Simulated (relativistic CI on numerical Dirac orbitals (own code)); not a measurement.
# Relativistic CI calculation, with input and output: Os⁵⁺

- system: Os⁵⁺.
- method: Dirac-Coulomb-Breit CI, KLI orbitals optimised for each configuration, model QED (radiative potential, 1s self-energy scaled to tabulated hydrogen-like ionisation energies), valence Slater integrals scaled by 0.8, multiplet model of photoemission in the sudden approximation in a parametric crystal field (relativistic CI on numerical Dirac orbitals, in-house)

### Input
```
atom Os  Z=76  charge=5  electrons=71
nucleus A=192  rms_radius_fm=5.4126
hamiltonian dirac-coulomb  breit=on  qed=on  c_scale=1
orbitals kli  potential=per-configuration
slater_scale 0.8
correlation none
mixing on
configurations
  [Xe] 4f14 5d3
  [Kr] 4d10 4f14 5s2 5p5 5d3
end
photoemission 5p T=300 lorentz=1.05 gauss=0.6
crystal_field Td 10Dq=-43500
```

The program writes its results to a structured record and prints no log; tables and figures of this report are taken from that record.

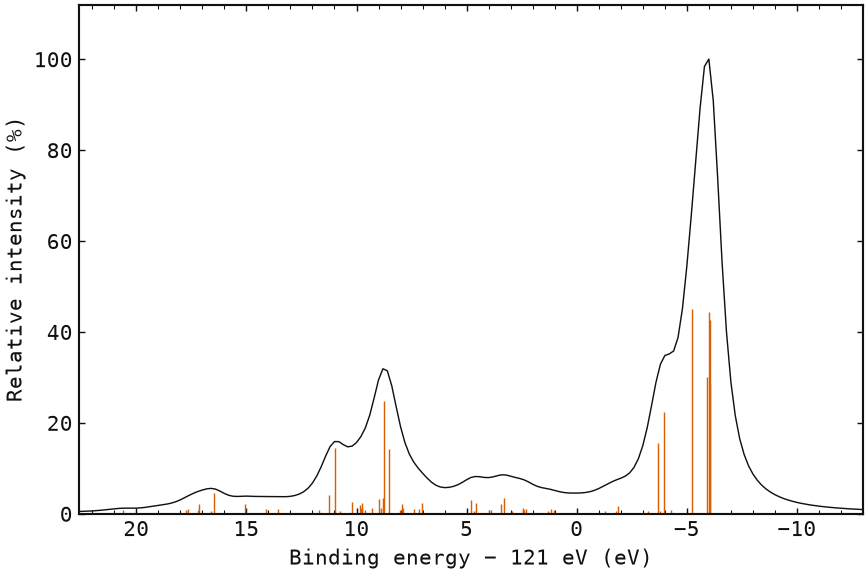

5p photoemission of Os⁵⁺, [Xe] 4f¹⁴ 5d³, in a field of Td symmetry with 10Dq = −43,500 cm⁻¹. Sticks are the strongest transitions, on a scale of their own. Multiplet model: relativistic Dirac–Coulomb–Breit theory, one configuration a step, Slater integrals scaled by 0.8, 300 K, Voigt broadening (Lorentzian 1.05 eV, Gaussian 0.6 eV full widths), computed with a radial Dirac CI code. The main maxima lie at 115.1 eV (100), 124.3 eV (9), 129.7 eV (32) and 131.9 eV (16), heights in % of the largest; the centroid is at 121.1 eV. The ground state has S = 0.56.

### Key numbers

```tsv
quantity	value
outcome	converged
hardware	1 CPU thread, shared host
CPU time	0.51 s
```

### Remarks

Caveats: free-ion energies without screening by ligands, so binding energies differ from solids by tens of eV.
